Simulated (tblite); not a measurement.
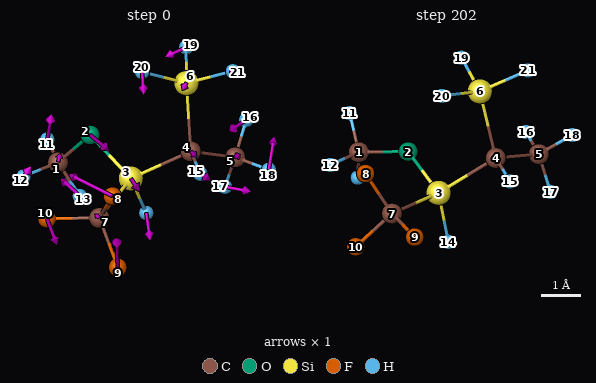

The structure of C$_{4}$H$_{11}$F$_{3}$OSi$_{2}$ before (left) and after (right) a relaxation, at one scale. The purple arrows give the displacements, at their true length.

A ball-and-stick model, seen from a free direction.

Theory: GFN2-xTB geometry optimisation, gas phase (tblite 0.8.0). 

Q: What changed between the two?

A: The largest move after the best rigid fit is that of F8, 1.47 Å. Largest moves by element: F 1.47 Å, H 0.97 Å, O 0.75 Å, Si 0.46 Å, C 0.27 Å. Among the contacts that change: Si3–C7 1.870 → 1.955 Å, O2–Si3 1.682 → 1.612 Å, C4–Si6 1.855 → 1.922 Å, Si3–C4 1.854 → 1.886 Å. Bond angles that change, for instance: C1–O2–Si3 106.3° → 131.9°, C4–Si3–H14 106.8° → 117.2°, O2–Si3–C4 115.2° → 106.4°. Among other motions, groups turn about Si3–C7 by about 50°, C1–O2 by about 50°, C4–C5 by about 45°. After 202 geometry steps the energy has fallen by 128.6 kJ/mol. Cost: 8 s on 1 thread of AMD EPYC 7571, with other jobs on the host.
